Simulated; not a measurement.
# Structure of SnGe₇

SnGe₇ in the cubic space group P4̄3m, with a = 5.734 Å. Cell and atoms were relaxed with LDA.

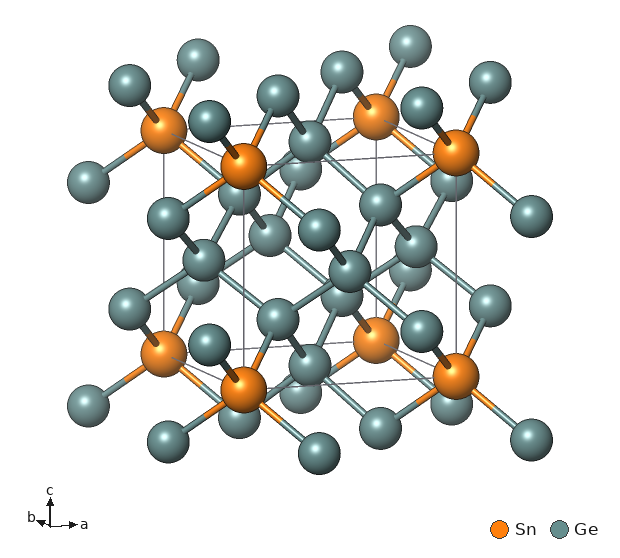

The frame is the conventional cell. Atoms beyond the cell are drawn where they complete the neighbours of those inside.

Around each Sn lie four Ge, at the corners of a regular tetrahedron, 2.57 Å away. No two SnGe₄ tetrahedra have an atom in common. The bonds link all atoms into one three-dimensional net.

With 1 formula unit in a cell of 188.5 Å³ the density is 5.52 g/cm³. This arrangement was built for the calculation; it isn't taken from a measured crystal.

Cost of the run (cell relaxation, LDA, SnGe7, 8 atoms, k-mesh 6×6×6, cutoff 420 eV): 26 s of wall time on 4 threads of Arm Neoverse V1, shared host.
